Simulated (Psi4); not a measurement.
Run report: MoH4, geometry relaxation (part 1 of 3)

System: MoH4, multiplicity 3, SMILES [H][Mo]([H])([H])[H].
Method: wB97X-D/def2-SVP, UKS, core potentials def2 (Psi4 1.11).

The geometry comes from this level: GFN2-xTB.

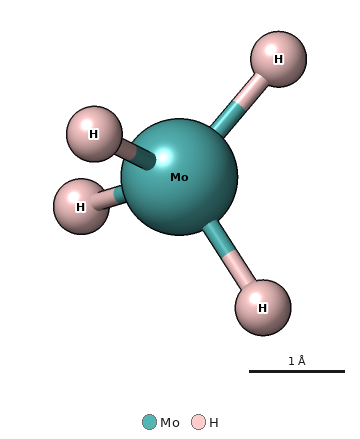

The starting structure (ball-and-stick view, seen at a tilt). Sticks mark near contacts. Bond lengths as drawn: H–Mo 1.67 Å.

Input file (calc.inp):
```
memory 1600 MB

molecule {
  0 3
  Mo
  H 1 R2
  H 1 R3 2 A3
  H 1 R4 2 A4 3 D4
  H 1 R5 2 A5 4 D5

  R2 = 1.672661
  R3 = 1.672955
  A3 = 109.55683
  R4 = 1.672777
  A4 = 109.3877
  D4 = -120.0011
  R5 = 1.673428
  A5 = 109.44045
  D5 = -119.86296
}

set basis def2-SVP
set reference uks
set geom_maxiter 60

opt("wb97x-d")
```

Hardware: 1 thread of Intel Xeon (Granite Rapids), 64 GiB of memory available, shared host.

Launch command:
```bash
psi4 calc.inp calc.out -n 1
```

Output:
```
Psi4 1.11 release

gradient() will perform analytic gradient computation.

   => Loading Basis Set <=

    Name: DEF2-SVP
    Role: ORBITAL
    Keyword: BASIS

    !!!  WARNING: ECP capability is in beta. Please check occupations closely.  !!!

   => WB97X-D: Empirical Dispersion <=

    Chai and Head-Gordon Dispersion Correction

        s6 =       1.000000

         ---------------------------------------------------------
                                   SCF
                              UKS Reference
                        1 Threads,   1525 MiB Core
         ---------------------------------------------------------

  ==> Geometry <==

    Molecular point group: c1
    Full point group: C1

    Geometry (in Angstrom), charge = 0, multiplicity = 3:

       Center              X                  Y                   Z               Mass
    ------------   -----------------  -----------------  -----------------  -----------------
         MO           0.000017523204     0.000047414106    -0.000003940193    97.905404820000
         H            0.000017523204     0.000047414106     1.672657059807     1.007825032230
         H            0.000017523204     1.576489530149    -0.560011696206     1.007825032230
         H           -1.366486491715    -0.788939027135    -0.555296713850     1.007825032230
         H            1.364749149427    -0.792203971883    -0.556965878721     1.007825032230

  Running in c1 symmetry.

  Rotational constants: A =      2.24296  B =      2.24101  C =      2.23953 [cm^-1]
  Rotational constants: A =  67242.25534  B =  67183.68728  C =  67139.51068 [MHz]
  Nuclear repulsion =   18.875727263031870

  Charge       = 0
  Multiplicity = 3
  Electrons    = 18
  Nalpha       = 10
  Nbeta        = 8

  ==> Algorithm <==

  SCF Algorithm Type is DF.
  DIIS enabled.
  MOM disabled.
  Fractional occupation disabled.
  Guess Type is SAD.
  Energy threshold   = 1.00e-08
  Density threshold  = 1.00e-08
  Integral threshold = 1.00e-12

  ==> Primary Basis <==

  Basis Set: DEF2-SVP
    Blend: DEF2-SVP
    Number of shells: 23
    Number of basis functions: 51
    Number of Cartesian functions: 56
    Spherical Harmonics?: true
    Max angular momentum: 3

  Core potential: DEF2-SVP
    Number of shells: 4
    Number of ECP primitives: 14
    Number of ECP core electrons: 28
    Max angular momentum: 3

  ==> DFT Potential <==

   => LibXC <=

    Version 7.1.2

   => Composite Functional: WB97X-D <=

    wB97X-D Hyb-GGA Exchange-Correlation Functional

    Deriv               =              1
    GGA                 =           TRUE
    Meta                =          FALSE

    Exchange Hybrid     =           TRUE
    MP2 Hybrid          =          FALSE

   => Exchange-Correlation Functionals <=

    1.0000   wB97X-D range-separated functional

   => Exact (HF) Exchange <=

    0.7780            HF,LR [omega = 0.2000]
    0.2220               HF

   => LibXC Density Thresholds  <==

    XC_HYB_GGA_XC_WB97X_D:  1.00E-14

   => Molecular Quadrature <=

    Radial Scheme          =       TREUTLER
    Pruning Scheme         =           NONE
    Nuclear Scheme         =       TREUTLER

    Blocking Scheme        =         OCTREE
    BS radius alpha        =              1
    Pruning alpha          =              1
    Radial Points          =             75
    Spherical Points       =            302
    Total Points           =         109839
    Total Blocks           =            887
    Max Points             =            255
    Max Functions          =             51
    Weights Tolerance      =       1.00E-15

   => Loading Basis Set <=

    Name: (DEF2-SVP AUX)
    Role: JKFIT
    Keyword: DF_BASIS_SCF

  ==> Integral Setup <==

  DFHelper Memory: AOs need 0.021 GiB; user supplied 0.961 GiB.
  SCF_SUBTYPE=INCORE selected. In-core MEM_DF algorithm will be used.
  Using in-core AOs.

  ==> MemDFJK: Density-Fitted J/K Matrices <==

    J tasked:                   Yes
    K tasked:                   Yes
    wK tasked:                  Yes
    Omega:                2.000E-01
    Memory [MiB]:               983
    Algorithm:                 Core
    Schwarz Cutoff:           1E-12
    Mask sparsity (%):       0.0000
    Fitting Condition:        1E-10

   => Auxiliary Basis Set <=

  Basis Set: (DEF2-SVP AUX)
    Blend: DEF2-UNIVERSAL-JKFIT
    Number of shells: 73
    Number of basis functions: 327
    Number of Cartesian functions: 464
    Spherical Harmonics?: true
    Max angular momentum: 6

  Cached 100.0% of DFT collocation blocks in 0.157 [GiB].

  Minimum eigenvalue in the overlap matrix is 1.9689277496E-02.
  Reciprocal condition number of the overlap matrix is 4.4693758134E-03.
    Using symmetric orthogonalization.

  ==> Pre-Iterations <==

  SCF Guess: Superposition of Atomic Densities via on-the-fly atomic UHF (no occupation information).

   -------------------------
    Irrep   Nso     Nmo
   -------------------------
     A         51      51
   -------------------------
    Total      51      51
   -------------------------

  ==> Iterations <==

                           Total Energy        Delta E     RMS |[F,P]|

   @DF-UKS iter SAD:   -69.97898139840764   -6.99790e+01   0.00000e+00
   @DF-UKS iter   1:   -70.38081107545780   -4.01830e-01   5.39366e-03 ADIIS/DIIS
   @DF-UKS iter   2:   -70.40464017558632   -2.38291e-02   5.88426e-03 ADIIS/DIIS
   @DF-UKS iter   3:   -70.46132859048230   -5.66884e-02   1.06051e-03 ADIIS/DIIS
   @DF-UKS iter   4:   -70.46907753280314   -7.74894e-03   5.05413e-04 ADIIS/DIIS
   @DF-UKS iter   5:   -70.47151720747836   -2.43967e-03   2.72759e-04 ADIIS/DIIS
   @DF-UKS iter   6:   -70.47220496758395   -6.87760e-04   8.93627e-05 DIIS
   @DF-UKS iter   7:   -70.47229197139862   -8.70038e-05   3.27235e-05 DIIS
   @DF-UKS iter   8:   -70.47230723390058   -1.52625e-05   1.38269e-05 DIIS
   @DF-UKS iter   9:   -70.47230948878905   -2.25489e-06   7.61342e-06 DIIS
   @DF-UKS iter  10:   -70.47231011670338   -6.27914e-07   3.49886e-06 DIIS
   @DF-UKS iter  11:   -70.47231028250368   -1.65800e-07   9.96374e-07 DIIS
   @DF-UKS iter  12:   -70.47231029670712   -1.42034e-08   4.30703e-07 DIIS
   @DF-UKS iter  13:   -70.47231029971704   -3.00992e-09   2.07534e-07 DIIS
   @DF-UKS iter  14:   -70.47231030051726   -8.00227e-10   8.38981e-08 DIIS
   @DF-UKS iter  15:   -70.47231030062892   -1.11655e-10   3.44721e-08 DIIS
   @DF-UKS iter  16:   -70.47231030064302   -1.40972e-11   1.80265e-08 DIIS
   @DF-UKS iter  17:   -70.47231030064592   -2.89901e-12   8.42434e-09 DIIS
  Energy and wave function converged.

  ==> Post-Iterations <==

   Electrons on quadrature grid:
      Nalpha   =    9.9999973917 ; deviation = -2.608e-06
      Nbeta    =    7.9999971300 ; deviation = -2.870e-06
      Ntotal   =   17.9999945217 ; deviation = -5.478e-06

   @Spin Contamination Metric:   1.973689802E-02
   @S^2 Expected:                2.000000000E+00
   @S^2 Observed:                2.019736898E+00
   @S   Expected:                1.000000000E+00
   @S   Observed:                1.000000000E+00

    Orbital Energies [Eh]
    ---------------------

    Alpha Occupied:

       1A     -2.723450     2A     -1.717490     3A     -1.717472
       4A     -1.717454     5A     -0.427850     6A     -0.418918
       7A     -0.418865     8A     -0.418790     9A     -0.334683
      10A     -0.334663

    Alpha Virtual:

      11A     -0.017194    12A     -0.017120    13A     -0.017036
      14A      0.106252    15A      0.142509    16A      0.142528
      17A      0.142542    18A      0.254529    19A      0.304059
      20A      0.304069    21A      0.304125    22A      0.344463
      23A      0.344469    24A      0.502343    25A      0.502357
      26A      0.502405    27A      0.641991    28A      0.738072
      29A      0.738140    30A      0.738339    31A      1.165677
      32A      1.165732    33A      1.165893    34A      1.313709
      35A      1.362262    36A      1.362447    37A      1.362559
      38A      1.601259    39A      1.734353    40A      1.734505
      41A      1.734696    42A      1.748401    43A      1.748529
      44A      1.830272    45A      1.830647    46A      1.830887
      47A      2.134551    48A      2.134679    49A      2.134846
      50A      2.546890    51A     39.761819

    Beta Occupied:

       1A     -2.669003     2A     -1.648757     3A     -1.648685
       4A     -1.648637     5A     -0.427408     6A     -0.406999
       7A     -0.406938     8A     -0.406873

    Beta Virtual:

       9A     -0.019965    10A     -0.019949    11A     -0.003538
      12A     -0.003470    13A     -0.003414    14A      0.104464
      15A      0.145776    16A      0.145800    17A      0.145822
      18A      0.257069    19A      0.312177    20A      0.312197
      21A      0.312217    22A      0.372637    23A      0.372677
      24A      0.508322    25A      0.508333    26A      0.508389
      27A      0.639300    28A      0.745113    29A      0.745196
      30A      0.745395    31A      1.195741    32A      1.195964
      33A      1.196190    34A      1.325418    35A      1.402917
      36A      1.403151    37A      1.403323    38A      1.619001
      39A      1.741548    40A      1.741669    41A      1.741897
      42A      1.744968    43A      1.745120    44A      1.852839
      45A      1.853169    46A      1.853389    47A      2.149922
      48A      2.150076    49A      2.150211    50A      2.558730
      51A     39.744804

    Final Occupation by Irrep:
              A
    DOCC [     8 ]
    SOCC [     2 ]
    NA   [    10 ]
    NB   [     8 ]

  @DF-UKS Final Energy:   -70.47231030064592

   => Energetics <=

    Nuclear Repulsion Energy =             18.8757272630318695
    One-Electron Energy =                -155.4595751593955697
    Two-Electron Energy =                  71.9874516914471059
    DFT Exchange-Correlation Energy =      -5.8752022489390976
    Empirical Dispersion Energy =          -0.0007118467902275
    VV10 Nonlocal Energy =                  0.0000000000000000
    Total Energy =                        -70.4723103006459155

  UHF NO Occupations:
  HONO-2 :    8  A 1.9968789
  HONO-1 :    9  A 1.0000000
  HONO-0 :   10  A 1.0000000
  LUNO+0 :   11  A 0.0031211
  LUNO+1 :   12  A 0.0031083
  LUNO+2 :   13  A 0.0031047
  LUNO+3 :   14  A 0.0003067

Computation Completed

Properties will be evaluated at   0.000000,   0.000000,   0.000000 [a0]

Properties computed using the SCF density matrix

 Multipole Moments:

 ------------------------------------------------------------------------------------
     Multipole            Electronic (a.u.)      Nuclear  (a.u.)        Total (a.u.)
 ------------------------------------------------------------------------------------

 L = 1.  Multiply by 2.5417464519 to convert [e a0] to [Debye]
 Dipole X            :          0.0033004           -0.0027533            0.0005471
 Dipole Y            :          0.0105749           -0.0074498            0.0031252
 Dipole Z            :         -0.0002817            0.0006191            0.0003374
 Magnitude           :                                                    0.0031906

 ------------------------------------------------------------------------------------

	total time  =          4 seconds =       0.07 minutes

         ------------------------------------------------------------
                                   SCF GRAD
         ------------------------------------------------------------

  ==> Geometry <==

    Molecular point group: c1
    Full point group: C1

    Geometry (in Angstrom), charge = 0, multiplicity = 3:

       Center              X                  Y                   Z               Mass
    ------------   -----------------  -----------------  -----------------  -----------------
         MO           0.000017523204     0.000047414106    -0.000003940193    97.905404820000
         H            0.000017523204     0.000047414106     1.672657059807     1.007825032230
         H            0.000017523204     1.576489530149    -0.560011696206     1.007825032230
         H           -1.366486491715    -0.788939027135    -0.555296713850     1.007825032230
         H            1.364749149427    -0.792203971883    -0.556965878721     1.007825032230

  Nuclear repulsion =   18.875727263031870

  ==> Basis Set <==

  Basis Set: DEF2-SVP
    Blend: DEF2-SVP
    Number of shells: 23
    Number of basis functions: 51
    Number of Cartesian functions: 56
    Spherical Harmonics?: true
    Max angular momentum: 3

  Core potential: DEF2-SVP
    Number of shells: 4
    Number of ECP primitives: 14
    Number of ECP core electrons: 28
    Max angular momentum: 3

  ==> DFJKGrad: Density-Fitted SCF Gradients <==

    Gradient:                    1
    J tasked:                  Yes
    K tasked:                  Yes
    wK tasked:                 Yes
    Omega:               2.000E-01
    Integrals threads:           1
    Memory [MiB]:             1144
    Schwarz Cutoff:          1E-12
    Fitting Condition:       1E-10

   => Auxiliary Basis Set <=

  Basis Set: (DEF2-SVP AUX)
    Blend: DEF2-UNIVERSAL-JKFIT
    Number of shells: 73
    Number of basis functions: 327
    Number of Cartesian functions: 464
    Spherical Harmonics?: true
    Max angular momentum: 6

   => Molecular Quadrature <=

    Radial Scheme          =       TREUTLER
    Pruning Scheme         =           NONE
    Nuclear Scheme         =       TREUTLER

    Blocking Scheme        =         OCTREE
    BS radius alpha        =              1
    Pruning alpha          =              1
    Radial Points          =             75
    Spherical Points       =            302
    Total Points           =         109839
    Total Blocks           =            887
    Max Points             =            255
    Max Functions          =             51
    Weights Tolerance      =       1.00E-15

  -Total Gradient:
     Atom            X                  Y                   Z
    ------   -----------------  -----------------  -----------------
       1       -0.000232141974     0.000115521475     0.000070778159
       2       -0.000134519266    -0.000007258151    -0.004847067493
       3       -0.000094505454    -0.004496921536     0.001604022777
       4        0.003922479852     0.002280872298     0.001558480172
       5       -0.003716054361     0.002216405509     0.001590127865

	total time  =          1 seconds =       0.02 minutes

    			-----------------------------------------

    			 OPTKING 3.0: for geometry optimizations

    			        with contributions from

    			-----------------------------------------

	                            ===> Fragment 1 <==

	 Z (Atomic Numbers)          Masses                          Geom
	      42.000000            97.905405          0.00003311  0.00008960 -0.00000745
	       1.000000             1.007825          0.00003311  0.00008960  3.16086374
	       1.000000             1.007825          0.00003311  2.97913345 -1.05826873
	       1.000000             1.007825         -2.58228522 -1.49087869 -1.04935871
	       1.000000             1.007825          2.57900212 -1.49704854 -1.05251297

	 - Coordinate -           - BOHR/RAD -       - ANG/DEG -
	 R(1,2)           =         3.160871           1.672661
	 R(1,3)           =         3.161427           1.672955
	 R(1,4)           =         3.161090           1.672777
	 R(1,5)           =         3.162321           1.673428
	 B(2,1,3)         =         1.912127         109.556830
	 B(2,1,4)         =         1.909176         109.387700
	 B(2,1,5)         =         1.910096         109.440450
	 B(3,1,4)         =         1.910632         109.471141
	 B(3,1,5)         =         1.912091         109.554719
	 B(4,1,5)         =         1.909674         109.416263
	 O(2,1,3,4)       =         0.955279          54.733429
	 O(2,1,3,5)       =        -0.953627         -54.638797
	 O(2,1,4,5)       =         0.957787          54.877163
	 O(3,1,2,4)       =        -0.954553         -54.691841
	 O(3,1,2,5)       =         0.952633          54.581843
	 O(3,1,4,5)       =        -0.954340         -54.679664
	 O(4,1,2,3)       =         0.956029          54.776406
	 O(4,1,2,5)       =        -0.957999         -54.889294
	 O(4,1,3,5)       =         0.955548          54.748892
	 O(5,1,2,3)       =        -0.953645         -54.639853
	 O(5,1,2,4)       =         0.957538          54.862866
	 O(5,1,3,4)       =        -0.954818         -54.707018
```

Time and hardware: the Psi4 run behind this (5 atoms in its input) took 12 s of wall time on one thread of Intel Xeon 6975P-C (Granite Rapids). The machine was shared, so the time is rough.
